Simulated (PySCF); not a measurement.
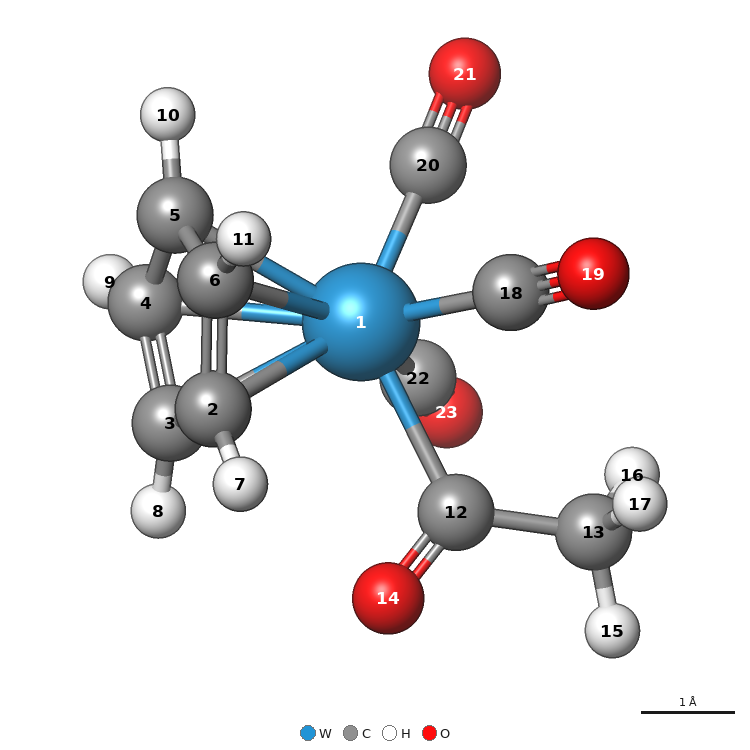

The species is neutral and a spin singlet. The computed structure is the end point of a PBE0-D3(BJ)/def2-SVP optimisation. No frequency run is at hand to confirm it as a minimum.

List the bonds and their lengths. Leave out bonds to hydrogen.

| bond | length (Å) |
| --- | --- |
| W1–C2 | 2.358 |
| W1–C3 | 2.336 |
| W1–C4 | 2.367 |
| W1–C5 | 2.395 |
| W1–C6 | 2.404 |
| W1–C12 | 2.302 |
| W1–C18 | 1.989 |
| W1–C20 | 1.996 |
| W1–C22 | 1.987 |
| C2–C3 | 1.427 |
| C2–C6 | 1.422 |
| C3–C4 | 1.425 |
| C4–C5 | 1.423 |
| C5–C6 | 1.418 |
| C12–C13 | 1.509 |
| C12–O14 | 1.204 |
| C18–O19 | 1.152 |
| C20–O21 | 1.150 |
| C22–O23 | 1.152 |

The PBE0-D3(BJ)/def2-SVP geometry optimisation behind this (23 atoms in its input) needed 11 min of wall time on 2 threads of AMD EPYC 9R45, with a peak memory of 2.2 GiB. The host was shared with other jobs.
